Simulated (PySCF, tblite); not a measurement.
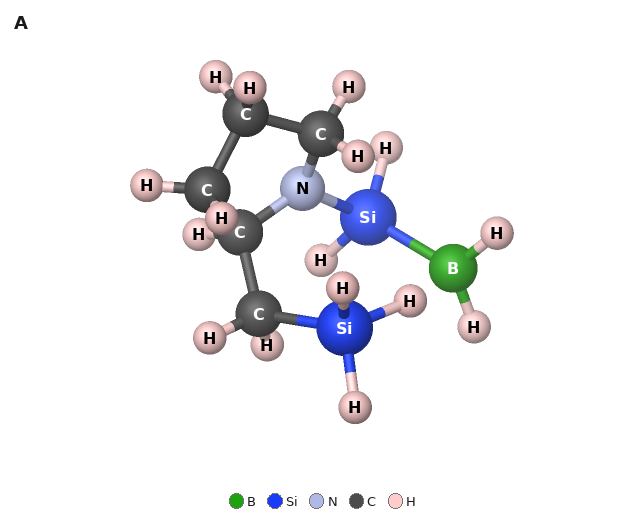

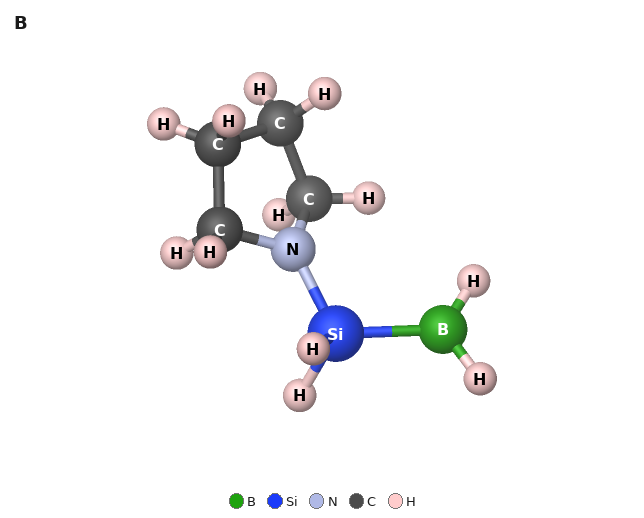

Two related species, optimised with GFN2-xTB; properties computed with PySCF 2.14.0. Both: charge 0, singlet.

Question. What are A and B?

Answer. A is C5H16BNSi2 (B[SiH2]N1CCC[C@@H]1C[SiH3]), B is C4H12BNSi (B[SiH2]N1CCCC1).

Compare them. With PBE0/pcSseg-1: dipole moment (D), HOMO–LUMO gap (eV), HOMO energy (Kohn–Sham orbital) (eV), shielding of N (ppm), Hirshfeld charge of N (e), IAO charge of N (e). With GFN2-xTB: mean N–C length (Å), mean N–Si length (Å).

| quantity | A | B |
| --- | --- | --- |
| dipole moment (D) | 2.67 | 0.85 |
| HOMO–LUMO gap (eV) | 4.08 | 3.70 |
| HOMO energy (Kohn–Sham orbital) (eV) | −5.86 | −6.13 |
| shielding of N (ppm) | 230.5 | 230.2 |
| Hirshfeld charge of N (e) | −0.18 | −0.18 |
| IAO charge of N (e) | −0.53 | −0.51 |
| mean N–C length (Å) | 1.443 | 1.441 |
| mean N–Si length (Å) | 1.740 | 1.721 |

Each is one conformer, and GFN2-xTB frequency runs at these geometries show minima.

The geometry is semi-empirical. Around B, Si such bond lengths and angles can be off by a tenth of an ångström or more and by several degrees, and values that hang on the shape move with them.

Wall times with 19 to 25 atoms in the input: PBE0/pcSseg-1 NMR shielding in PySCF (2 runs), 72 s to 2.3 min each. They ran on one thread of Arm Neoverse N1. The times give a sense of scale. The hosts were shared with other jobs, which can slow a run.
